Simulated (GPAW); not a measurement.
## alpha-Al2Se3 ferroelectric layer monolayer: dipole along the normal against field, fitted and tested on a withheld row

System: alpha-Al2Se3 ferroelectric layer monolayer, 3 Se and 2 Al in the cell. Cell as run: a = 3.790, b = 3.790, c = 20.272 Å, angles 90.0, 90.0, 120.0°, 5 atoms. From the study “Screening of a field by alpha-Al2Se3 ferroelectric layer monolayer”.

Method: GPAW, PAW setups; layer in a repeated cell with vacuum, relaxation of atoms and in-plane cell; induced dipole against applied field (GPAW 26.7.0). Settings shared by all rows: cutoff 400 eV. The levels nearest the Fermi level on the mesh lie 1.69 eV apart, so the slab is gapped there: the smearing puts the Fermi level inside the gap, and from either face the ionisation energy is the work function plus 0.85 eV. Both are Kohn-Sham levels on the mesh, and semilocal gaps are too small, so the affinity tends to come out too large and the ionisation energy too small. The relaxation of atoms and cell ran in a fully periodic cell without the dipole layer, so the atoms of this polar layer felt a small spurious field. The layer's cell and atoms come from the relaxation; spin-orbit coupling and temperature are left out.

The table, with one value held back:

| field (V/Å) | dipole along the normal (e·Å) |
| --- | --- |
| -0.2 | -0.2306 |
| -0.1 | -0.1756 |
| -0.05 | ? |
| 0 | -0.1205 |
| 0.05 | -0.0932 |
| 0.1 | -0.0656 |
| 0.2 | -0.0106 |
| 0.3 | 0.0446 |

**Question.** Choose a law, fit it, and give the withheld dipole along the normal (field = -0.05 V/Å).

**Law.** In a weak field the induced dipole is proportional to the field, so the points should lie on a straight line whose intercept is the permanent dipole. In symbols, p = c0 + c1 F, with dipole along the normal in e·Å.

**Fit.** Least squares on 7 rows: the means are 0.05 for F and -0.0930714 for the value; the sums about the means are Sxx = 0.175 and Sxy = 0.096295. So c1 = Sxy/Sxx = 0.550257 and c0 = -0.0930714 − c1 × 0.05 = -0.120584.

| field (V/Å) | computed | fit | computed − fit |
| --- | --- | --- | --- |
| -0.2 | -0.2306 | -0.23064 | 0.00004 |
| -0.1 | -0.1756 | -0.17561 | 0.00001 |
| 0 | -0.1205 | -0.12058 | 0.00008 |
| 0.05 | -0.0932 | -0.09307 | -0.00013 |
| 0.1 | -0.0656 | -0.06556 | -0.00004 |
| 0.2 | -0.0106 | -0.01053 | -0.00007 |
| 0.3 | 0.0446 | 0.04449 | 0.00011 |

The slope, 0.55 e Å²/V, is the response of the cell; times 14.40 eV Å it is a polarisability volume α of 7.92 Å³. Over the cell's area of 12.44 Å², 4πα/A = 8.01 Å, which in a slab model is d (1 − 1/ε).

**Prediction.** At field = -0.05 V/Å the law predicts -0.14810 e·Å. The computed value is -0.1482 e·Å, 0.00010 below the prediction (0.1 % of it). The row lies between fitted rows, so this is an interpolation. The miss is 1.3 times the rms residual of the fit, 0.00008.

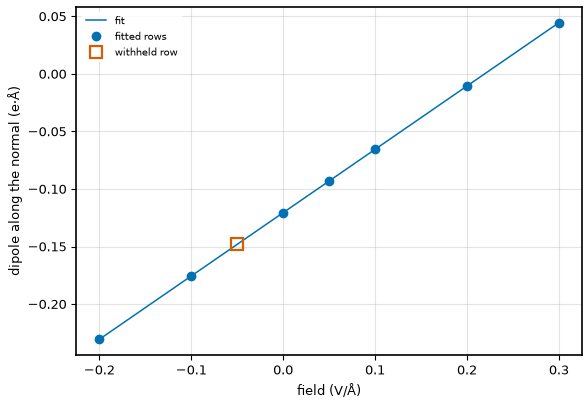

The rows, the fitted law and the withheld row.

Measured cost of this study's runs, whether or not they are used above (GPAW, whole script, PBE, Al2Se3, 5 atoms, k-mesh 9×9, cutoff 400 eV): 8 runs, 23 to 59 s each, on 1 thread of Intel Xeon Platinum 8488C (Sapphire Rapids), shared host.

[Hosts, paths, dates, database ids (printed as entryN), source tags and the programs' standing remarks are cut or masked in the printed files.]
